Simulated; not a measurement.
# AlH5N2O: molecular dynamics, part 2 of 2

The plan is to follow the molecule's vibrations and see whether its bonds hold. The start is relaxed first. Runs: 166 steps of 0.25 fs at constant energy, with velocities drawn for 500 K; 166 steps of 0.5 fs at constant energy, with velocities drawn for 1000 K; 166 steps of 1 fs under a Langevin thermostat, set from 300 K to 600 K by a schedule.

RKS BLYP-D4/STO-3G.

**9. The output, continued: dynamics from the start**

The log, continued, cut to the lines that bear on the results:

```text
md step    82: t =    41.00 fs  T =   718.5 K  F+E_penalty+E_count = -11556.49103855 eV  E_kin = 0.650145 eV  conserved = -11555.84089333 eV  (27 SCF iters, 3 dispersion substeps)
[...]
md step   103: t =    51.50 fs  T =   593.3 K  F+E_penalty+E_count = -11556.37599980 eV  E_kin = 0.536816 eV  conserved = -11555.83918383 eV  (25 SCF iters, 3 dispersion substeps)
[...]
md step   124: t =    62.00 fs  T =   425.7 K  F+E_penalty+E_count = -11556.22341705 eV  E_kin = 0.385164 eV  conserved = -11555.83825283 eV  (27 SCF iters, 3 dispersion substeps)
[...]
md step   145: t =    72.50 fs  T =   556.7 K  F+E_penalty+E_count = -11556.34269690 eV  E_kin = 0.503726 eV  conserved = -11555.83897093 eV  (25 SCF iters, 3 dispersion substeps)
[...]
Total energy: -11556.10535291 eV, -424.6790387099 hartree
Atom 0 at     0.017069    -0.119507    -0.016571 Å, force    -2.500138     0.782045    -0.071338 eV/Å
Atom 1 at     0.069953    -0.639916     1.633357 Å, force     0.396122     0.045974    -0.268399 eV/Å
Atom 2 at    -0.893043    -0.470856     1.967218 Å, force    -0.327591    -0.048840     0.093290 eV/Å
Atom 3 at     1.589779     0.113063    -0.920881 Å, force    -0.330635    -1.414180    -1.480135 eV/Å
Atom 4 at     2.225121    -0.701226    -0.575572 Å, force    -0.099032     0.428599    -0.013930 eV/Å
Atom 5 at     1.364529    -0.296483    -1.943712 Å, force     0.392822     0.801594     1.316586 eV/Å
Atom 6 at    -1.668530     0.240641    -0.879713 Å, force     0.761679     1.439316    -0.195124 eV/Å
Atom 7 at    -2.548306     0.835655    -0.465890 Å, force     2.303115    -1.219669    -0.080703 eV/Å
Atom 8 at    -1.344549     0.941542    -1.677934 Å, force    -0.596342    -0.814838     0.699753 eV/Å
Dipole moment:    -0.144272    -0.019520     0.025184 e Å
```

Wall time 3.8 min (1 thread of Arm Neoverse V1, shared host); peak memory 0.085 GiB.

**10. Frames and traces**

One step in 9; energies are changes from step 0:

```tsv
time (fs)	T (K)	potential energy change (meV/atom)	total energy change (meV/atom)
0.0	1000	0.0	0.00
4.5	753	25.1	0.22
9.0	535	47.0	0.25
13.5	368	64.0	0.48
18.0	393	61.5	0.53
22.5	224	78.5	0.51
27.0	369	63.8	0.31
31.5	538	46.8	0.27
36.0	799	20.3	0.11
40.5	748	25.5	0.15
45.0	654	34.9	0.20
49.5	618	38.6	0.19
54.0	715	28.9	0.30
58.5	674	33.1	0.36
63.0	402	60.6	0.45
67.5	367	64.2	0.50
72.0	569	43.7	0.38
76.5	456	55.0	0.29
81.0	388	61.8	0.25
83.0	295	71.4	0.48
```

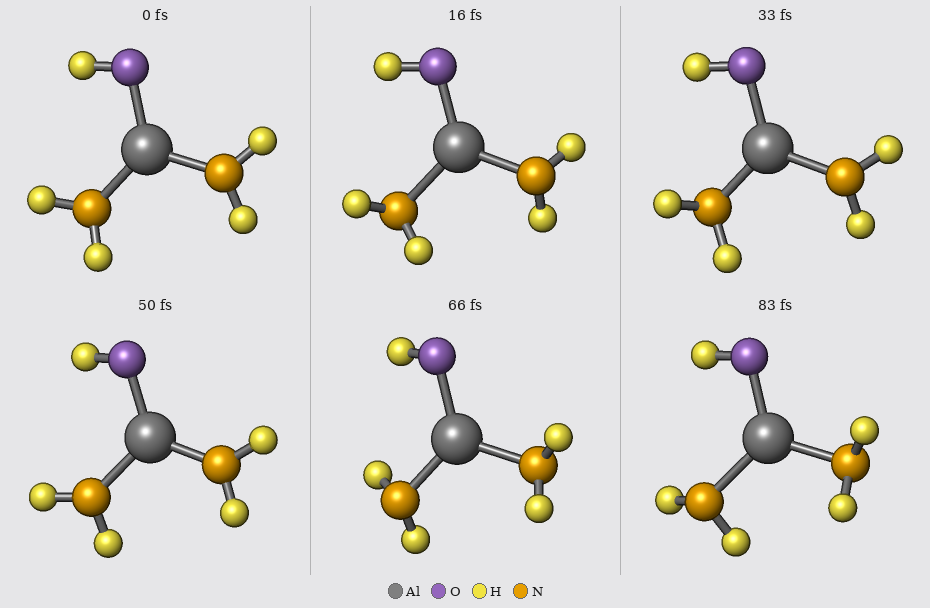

The system at six times, viewed from a chosen angle. Sticks join atoms within a bonding distance in each frame.

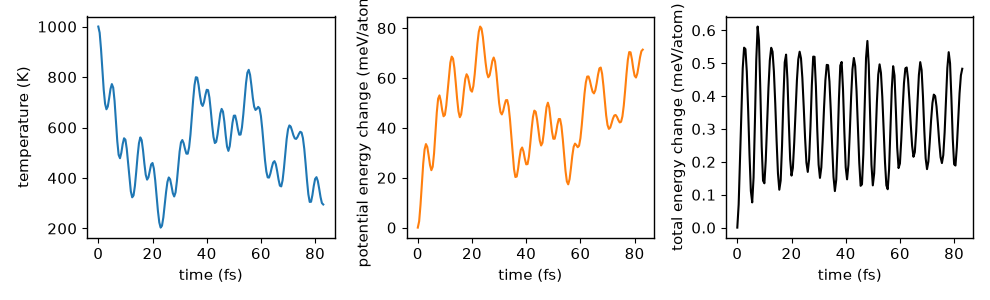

Traces against time; each panel has its own scale.

**11. Positions and forces**

Positions (Å) and forces (eV/Å):

```xyz
9
time_fs=10.5 T=515 dE=0.4405
Al    0.027   -0.107    0.007   -1.658    0.461   -1.233
O     0.057   -0.614    1.630   -0.558   -0.334    0.477
H    -0.982   -0.745    1.701    0.226   -0.037    0.673
N     1.524   -0.106   -0.989    1.185    1.428   -0.017
H     2.408    0.327   -0.498   -0.991   -0.841   -0.044
H     1.382    0.682   -1.708   -0.102   -0.365   -0.297
N    -1.622    0.412   -0.823    1.705   -0.653   -0.453
H    -2.452   -0.284   -0.745    0.668    0.040    0.344
H    -1.347    0.238   -1.871   -0.474    0.301    0.551
9
time_fs=21.0 T=390 dE=0.5539
Al    0.013   -0.081    0.007   -0.426   -0.283   -0.107
O     0.020   -0.630    1.663    0.246   -0.115   -0.268
H    -0.942   -0.902    1.982    0.287    0.477   -0.609
N     1.559   -0.126   -1.058   -0.520    0.456    1.873
H     2.255    0.399   -0.360   -0.435   -0.278   -1.335
H     1.283    0.642   -1.772    0.651    0.210    0.173
N    -1.600    0.423   -0.820    0.896   -1.022   -0.352
H    -2.080   -0.551   -0.676   -0.413    0.462   -0.265
H    -1.346    0.315   -1.894   -0.287    0.093    0.890
9
time_fs=31.0 T=550 dE=0.4085
Al   -0.011   -0.063    0.002    2.025   -0.373    0.475
O     0.015   -0.646    1.669   -0.440    0.142   -0.730
H    -1.004   -0.755    1.948    0.696    0.275   -0.439
N     1.530   -0.116   -1.054    0.826    1.326    1.245
H     2.364    0.407   -0.541   -0.866   -1.099   -0.040
H     1.482    0.595   -1.861   -0.752   -0.246   -0.170
N    -1.527    0.377   -0.796   -1.119   -0.281   -1.138
H    -2.104   -0.521   -0.734   -0.592    0.202    0.054
H    -1.446    0.468   -1.873    0.220    0.053    0.743
9
time_fs=41.5 T=668 dE=0.3034
Al    0.025   -0.061    0.007   -0.411   -0.360   -0.488
O     0.020   -0.648    1.622   -0.944    0.267    0.285
H    -1.015   -0.442    1.759    0.684   -0.380    0.514
N     1.470   -0.062   -0.990    0.828    0.221    0.228
H     2.476    0.054   -0.596   -1.393    0.081   -0.881
H     1.366    0.384   -1.951    0.692   -0.117    0.476
N    -1.516    0.294   -0.795    0.182    0.735   -1.633
H    -2.492   -0.138   -0.767    0.896    0.205    0.198
H    -1.383    0.709   -1.797   -0.534   -0.652    1.302
9
time_fs=52.0 T=571 dE=0.3919
Al    0.041   -0.071    0.002   -2.847    0.305    0.210
O     0.008   -0.643    1.587    0.049   -0.384    1.649
H    -0.899   -0.341    2.016    0.378   -0.124   -0.457
N     1.427    0.002   -0.939    3.774   -0.062   -2.655
H     2.445   -0.262   -0.697   -1.353    0.314    0.069
H     1.450    0.171   -2.007   -0.336   -0.153    1.359
N    -1.492    0.231   -0.832   -1.827    1.398   -1.249
H    -2.526    0.280   -0.442    2.123   -0.113   -0.380
H    -1.506    0.897   -1.713    0.041   -1.182    1.454
9
time_fs=62.0 T=426 dE=0.5240
Al   -0.017   -0.075   -0.006    2.575   -0.344   -0.092
O     0.017   -0.660    1.625    0.103    0.174    0.106
H    -0.819   -0.277    2.123    0.102   -0.102   -0.412
N     1.506    0.068   -0.962   -0.003   -0.637   -0.509
H     2.327   -0.553   -0.632   -0.577    0.477   -0.589
H     1.419   -0.057   -2.054    0.241   -0.027    1.780
N    -1.489    0.196   -0.883   -3.021    2.051    0.375
H    -2.106    0.580   -0.021    0.159   -0.476   -1.938
H    -1.595    0.997   -1.641    0.420   -1.116    1.278
9
time_fs=72.5 T=557 dE=0.4047
Al   -0.009   -0.092   -0.019    0.571   -0.374    0.580
O     0.045   -0.671    1.661   -0.029    0.699   -1.230
H    -0.847   -0.252    2.009   -0.109   -0.234    0.184
N     1.576    0.110   -0.952   -0.746   -1.209   -1.019
H     2.232   -0.693   -0.621   -0.220    0.425   -0.164
H     1.343   -0.247   -1.991    0.434    0.574    1.478
N    -1.597    0.204   -0.898   -0.546    2.295    0.497
H    -2.253    0.765   -0.155    1.057   -0.962   -1.433
H    -1.383    1.033   -1.629   -0.412   -1.214    1.107
9
time_fs=83.0 T=295 dE=0.6423
Al    0.017   -0.119   -0.017   -2.500    0.782   -0.071
O     0.070   -0.640    1.633    0.396    0.046   -0.268
H    -0.893   -0.471    1.967   -0.328   -0.049    0.093
N     1.590    0.113   -0.921   -0.331   -1.414   -1.480
H     2.225   -0.701   -0.576   -0.099    0.429   -0.014
H     1.365   -0.296   -1.944    0.393    0.802    1.317
N    -1.669    0.241   -0.880    0.762    1.439   -0.195
H    -2.548    0.836   -0.466    2.303   -1.220   -0.081
H    -1.345    0.942   -1.678   -0.596   -0.815    0.700
```

Reading of run 2. The temperature starts at 1000 K and averages 539 K in the second half, where it ranges from 295 to 829 K; a mean near half the start is what vibrations about a minimum give, since they share energy equally between motion and strain. The total energy strays from its start by at most 0.61 meV/atom, 1.1 % of the mean kinetic energy, which is good for a step of 0.5 fs. The bonds all hold.

**12. Run 3**

166 steps of 1 fs under a Langevin thermostat, set from 300 K to 600 K by a schedule, from the relaxed start.

Input file input.yaml:

```yaml
crystal:
  periodic: [false, false, false]
  atoms:
    - { symbol: Al, position_ang: [-0.014599, -0.120436, -0.035418] }
    - { symbol: O, position_ang: [0.074536, -0.614138, 1.620301] }
    - { symbol: H, position_ang: [-0.919045, -0.586614, 1.931169] }
    - { symbol: "N", position_ang: [1.488519, -0.023802, -0.927546] }
    - { symbol: H, position_ang: [2.434339, -0.07287, -0.481725] }
    - { symbol: H, position_ang: [1.590874, 0.439292, -1.861014] }
    - { symbol: "N", position_ang: [-1.530874, 0.363926, -0.816983] }
    - { symbol: H, position_ang: [-2.446817, -0.03394, -0.482673] }
    - { symbol: H, position_ang: [-1.586433, 0.367181, -1.869011] }
basis:
  gaussian: { orbitals: STO-3G }
hamiltonian:
  xc: blyp
  dispersion: d4
md:
  timestep: 1.0
  n_steps: 166
  ensemble: nvt_langevin
  temperature: 300.0
  initial_velocities: maxwell_boltzmann
  seed: 938521
  friction: 0.01
  temperature_schedule:
    - { n_steps: 41, end_temperature: 300.0 }
    - { n_steps: 125, end_temperature: 600.0 }
```

Launch:

```
$ dft run input.yaml --threads 1 --pin off --max-ram 2048MiB --backend cpu --events-out ev --progress --plain --runs-dir out
```

The program printed, cut to the lines that bear on the results:

```text
Warning: RAYON_NUM_THREADS=1 ignored (pool sized by the plan → 1); use --threads N
[...]
[... 1 set-up line as earlier in the session ...]
[...]
403 factors; integrals over basis functions are off by at most 2.3e-5 eV
[...]
mean field -11556.44383353 eV, -424.6914776431 hartree, gradient 3.1e-5 eV, S^2 0.000000; 0 other end points of the search recorded, 0 dependent functions left out
[...]
reference -11556.44408991 eV, -424.6914870651 hartree; 20, 20 occupied and 9, 9 virtual orbitals, 403 factors
md step     0: t =     0.00 fs  T =   266.7 K (target 300.0 K)  F+E_penalty+E_count = -11556.74743105 eV  E_kin = 0.310224 eV  (23 SCF iters)
[...]
md step    21: t =    21.00 fs  T =   168.5 K (target 300.0 K)  F+E_penalty+E_count = -11556.61211266 eV  E_kin = 0.196034 eV  (26 SCF iters, 3 dispersion substeps)
[...]
md step    42: t =    42.00 fs  T =   246.2 K (target 301.2 K)  F+E_penalty+E_count = -11556.62178301 eV  E_kin = 0.286371 eV  (24 SCF iters, 3 dispersion substeps)
[...]
md step    63: t =    63.00 fs  T =   263.7 K (target 351.6 K)  F+E_penalty+E_count = -11556.64181516 eV  E_kin = 0.306715 eV  (26 SCF iters, 3 dispersion substeps)
[...]
md step    82: t =    82.00 fs  T =   202.4 K (target 397.2 K)  F+E_penalty+E_count = -11556.57340597 eV  E_kin = 0.235414 eV  (25 SCF iters, 3 dispersion substeps)
md step    83: t =    83.00 fs  T =   230.0 K (target 399.6 K)  F+E_penalty+E_count = -11556.58840055 eV  E_kin = 0.267584 eV  (25 SCF iters, 3 dispersion substeps)
```

**13. More of the same log: dynamics from the start**

The log, continued, cut to the lines that bear on the results:

```text
md step    84: t =    84.00 fs  T =   247.7 K (target 402.0 K)  F+E_penalty+E_count = -11556.61942222 eV  E_kin = 0.288208 eV  (26 SCF iters, 3 dispersion substeps)
[...]
md step   104: t =   104.00 fs  T =   235.9 K (target 450.0 K)  F+E_penalty+E_count = -11556.54750889 eV  E_kin = 0.274382 eV  (26 SCF iters, 3 dispersion substeps)
[...]
md step   124: t =   124.00 fs  T =   262.0 K (target 498.0 K)  F+E_penalty+E_count = -11556.47443764 eV  E_kin = 0.304758 eV  (27 SCF iters, 3 dispersion substeps)
[...]
md step   144: t =   144.00 fs  T =   582.8 K (target 546.0 K)  F+E_penalty+E_count = -11556.53490899 eV  E_kin = 0.677964 eV  (25 SCF iters, 3 dispersion substeps)
[...]
md step   164: t =   164.00 fs  T =   564.7 K (target 594.0 K)  F+E_penalty+E_count = -11556.20735246 eV  E_kin = 0.656962 eV  (27 SCF iters, 3 dispersion substeps)
[...]
Total energy: -11556.24060933 eV, -424.6840092915 hartree
Atom 0 at     0.260351    -0.311025    -0.244299 Å, force    -1.610556     0.251893     1.686093 eV/Å
Atom 1 at    -0.290393    -0.689282     1.414502 Å, force     0.759672    -0.014964    -1.472160 eV/Å
Atom 2 at    -0.832238     0.137750     1.697052 Å, force    -0.539789     0.497311     0.042171 eV/Å
Atom 3 at     1.708786    -1.251913    -0.478854 Å, force     0.921015     0.727828    -4.281328 eV/Å
Atom 4 at     2.377508    -1.412539     0.259213 Å, force     1.140010    -0.382067     2.041996 eV/Å
Atom 5 at     2.371321    -1.024030    -1.342428 Å, force    -1.404062    -0.492093     1.371835 eV/Å
Atom 6 at    -0.743559     0.761954    -1.296869 Å, force    -0.981889    -0.287740    -0.478846 eV/Å
Atom 7 at    -1.820538     0.564894    -1.323044 Å, force     1.502382     0.223904     0.243727 eV/Å
Atom 8 at    -0.531131     1.084407    -2.301854 Å, force     0.213217    -0.524071     0.846512 eV/Å
Dipole moment:     0.070407     0.251153    -0.283674 e Å
```

Wall time 3.8 min (1 thread of Arm Neoverse V1, shared host); peak memory 0.086 GiB.

**14. The trajectory**

The trajectory, every 7 steps (energies from step 0):

```tsv
time (fs)	T (K)	potential energy change (meV/atom)
0.0	267	0.0
7.0	199	11.6
14.0	187	7.2
21.0	169	15.0
28.0	183	13.2
35.0	181	21.0
42.0	246	14.0
49.0	248	19.2
56.0	293	12.1
63.0	264	11.7
70.0	231	14.9
77.0	247	12.6
84.0	248	14.2
91.0	252	14.3
98.0	259	21.5
105.0	260	24.8
112.0	236	27.9
119.0	223	36.0
126.0	361	18.7
133.0	324	32.6
140.0	571	16.0
147.0	571	39.4
154.0	631	45.4
161.0	555	62.1
166.0	675	56.3
```

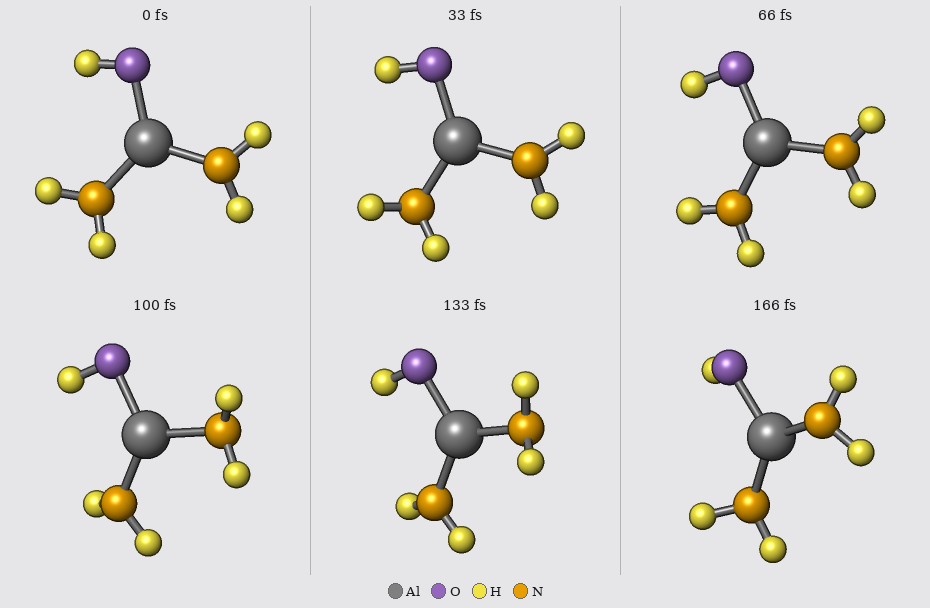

The system at six times, viewed from a chosen angle. Sticks join atoms within a bonding distance in each frame.

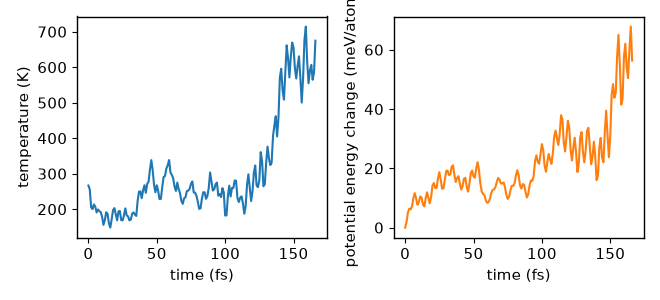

Traces against time; each panel has its own scale.

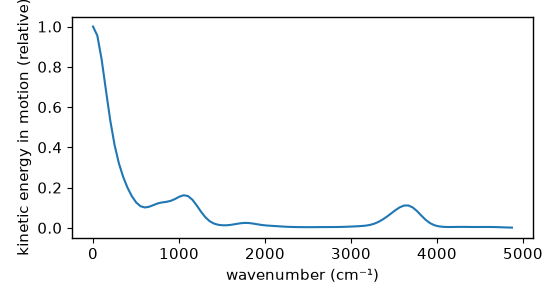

Power spectrum of the mass-weighted velocities; a run of 166 fs resolves no finer than about 400 cm⁻¹.

**15. Frames from the trajectory**

Positions (Å) and forces (eV/Å):

```xyz
9
time_fs=21.0 T=169 dE=0.1353
Al    0.001   -0.091    0.001   -0.702   -0.099   -0.111
O    -0.024   -0.614    1.668    0.862    0.117   -0.591
H    -1.004   -0.683    1.968   -0.561    0.131   -0.173
N     1.498   -0.061   -0.921   -1.059   -0.278    0.510
H     2.432   -0.070   -0.499    1.058    0.005    0.376
H     1.547    0.438   -1.827    0.112    0.295   -0.526
N    -1.438    0.467   -0.967    0.906    0.224   -0.606
H    -2.278   -0.170   -0.937   -0.274   -0.164   -0.066
H    -1.196    0.540   -2.031   -0.342   -0.231    1.187
9
time_fs=42.0 T=246 dE=0.1256
Al    0.013   -0.109   -0.021    0.073    0.110   -0.824
O    -0.140   -0.580    1.614   -0.271   -0.178    0.509
H    -1.179   -0.587    1.725    0.157    0.033    0.171
N     1.553   -0.141   -0.855    0.667   -0.247    1.195
H     2.525   -0.178   -0.406   -0.932    0.081   -0.650
H     1.608    0.183   -1.839    0.407    0.196   -0.390
N    -1.306    0.519   -1.068   -0.834   -0.429    0.626
H    -2.243   -0.024   -1.086    0.797    0.425    0.044
H    -0.975    0.484   -2.063   -0.066    0.010   -0.682
9
time_fs=62.0 T=287 dE=0.0876
Al    0.049   -0.157   -0.095    0.710   -0.143    0.582
O    -0.254   -0.524    1.599    0.073    0.068   -0.762
H    -1.292   -0.410    1.624    0.022   -0.004    0.128
N     1.662   -0.242   -0.796   -0.032    0.224   -0.557
H     2.542   -0.543   -0.300   -0.245    0.199   -0.424
H     1.871    0.106   -1.794    0.017   -0.503    1.288
N    -1.161    0.524   -1.145   -1.349    0.042    0.361
H    -2.212    0.466   -0.969    0.804    0.081   -0.207
H    -1.013    0.670   -2.164    0.000    0.036   -0.409
9
time_fs=83.0 T=230 dE=0.1590
Al    0.080   -0.227   -0.134   -0.307    0.746   -1.136
O    -0.274   -0.460    1.493   -0.495   -0.380    1.717
H    -1.289   -0.288    1.685    0.549   -0.061   -0.492
N     1.728   -0.316   -0.682    0.405    0.299   -1.114
H     2.415   -0.983   -0.279    0.476   -0.277    0.051
H     2.002   -0.119   -1.704   -0.268   -0.350    1.081
N    -1.067    0.517   -1.225    0.290    0.123   -1.043
H    -1.923    1.001   -0.898   -0.521    0.234    0.081
H    -0.847    0.876   -2.207   -0.129   -0.333    0.854
9
time_fs=104.0 T=236 dE=0.1999
Al    0.089   -0.224   -0.177    0.580   -0.046    1.896
O    -0.310   -0.504    1.551    0.453    0.117   -1.639
H    -1.333   -0.314    1.582   -0.198    0.067   -0.038
N     1.868   -0.407   -0.576   -0.588   -0.568    1.458
H     2.342   -1.283   -0.139   -0.543    0.723   -0.128
H     1.978   -0.607   -1.586    0.277   -0.140   -1.495
N    -1.006    0.612   -1.291   -0.386    0.256    0.307
H    -1.660    1.375   -0.942    0.196   -0.471   -0.011
H    -0.619    0.986   -2.187    0.209    0.063   -0.351
9
time_fs=124.0 T=262 dE=0.2730
Al    0.113   -0.174   -0.149    1.325    0.132   -1.077
O    -0.328   -0.605    1.430   -0.657    0.023    0.727
H    -1.321   -0.285    1.463    0.052   -0.104    0.256
N     1.864   -0.542   -0.588   -0.396   -0.693    2.782
H     2.110   -1.421    0.061   -0.163    1.317   -0.920
H     1.849   -1.011   -1.507    0.130   -0.759   -1.841
N    -0.921    0.672   -1.290   -1.131    0.394    1.574
H    -1.528    1.483   -0.973    0.052   -0.508    0.063
H    -0.648    0.926   -2.235    0.788    0.197   -1.563
9
time_fs=145.0 T=662 dE=0.1981
Al    0.183   -0.200   -0.169   -0.279   -0.081   -0.212
O    -0.327   -0.664    1.408   -0.492    0.266    0.581
H    -1.188   -0.113    1.672    0.619   -0.265   -0.496
N     1.764   -0.851   -0.563    0.912   -0.602   -0.498
H     2.285   -1.377    0.183   -0.205    0.119    0.289
H     2.202   -1.232   -1.458   -0.788    0.673    0.267
N    -0.838    0.731   -1.249    0.280    0.763   -1.792
H    -1.793    1.105   -1.069   -0.310   -0.120    0.596
H    -0.618    1.123   -2.233    0.262   -0.752    1.265
9
time_fs=166.0 T=675 dE=0.5071
Al    0.260   -0.311   -0.244   -1.611    0.252    1.686
O    -0.290   -0.689    1.415    0.760   -0.015   -1.472
H    -0.832    0.138    1.697   -0.540    0.497    0.042
N     1.709   -1.252   -0.479    0.921    0.728   -4.281
H     2.377   -1.413    0.259    1.140   -0.382    2.042
H     2.371   -1.024   -1.342   -1.404   -0.492    1.372
N    -0.744    0.762   -1.297   -0.982   -0.288   -0.479
H    -1.821    0.565   -1.323    1.502    0.224    0.244
H    -0.531    1.084   -2.302    0.213   -0.524    0.847
```

On run 3: Under a schedule from 300 to 600 K over 166 fs, the atoms average 601 K over the last tenth of the run. Such a rate, of order 10^15 K/s, is far beyond any furnace or quench. The bonding pattern survives the run.

**16. Summary of results**

What follows sums up all 2 parts.

| quantity | value |
| --- | --- |
| relaxation of the start | 22 moves, 1.653 eV lower |
| run 1: length | 166 steps of 0.25 fs |
| run 1: temperature, first and last step | 500 and 78 K |
| run 1: temperature, second half | mean 211 K, from 72 to 327 K |
| run 1: potential energy, second half | +29 meV/atom from this run's first step |
| run 1: largest change of the total energy | 0.15 meV/atom |
| run 1: bonds formed or broken | 0 |
| run 2: length | 166 steps of 0.5 fs |
| run 2: temperature, first and last step | 1000 and 295 K |
| run 2: temperature, second half | mean 539 K, from 295 to 829 K |
| run 2: potential energy, second half | +47 meV/atom from this run's first step |
| run 2: largest change of the total energy | 0.61 meV/atom |
| run 2: bonds formed or broken | 0 |
| run 3: length | 166 steps of 1 fs |
| run 3: temperature, first and last step | 267 and 675 K |
| run 3: temperature, second half | mean 382 K, from 182 to 715 K |
| run 3: potential energy, second half | +30 meV/atom from this run's first step |
| run 3: bonds formed or broken | 0 |

What this shows: Mean temperatures of the second halves: 211 K, 539 K, 382 K. No bond formed or broke in any run. 166 fs on 9 atoms is far too short and small for converged averages. The nuclei move classically, without zero-point motion, which matters most for hydrogen. In so small a basis the energies are only a sketch.
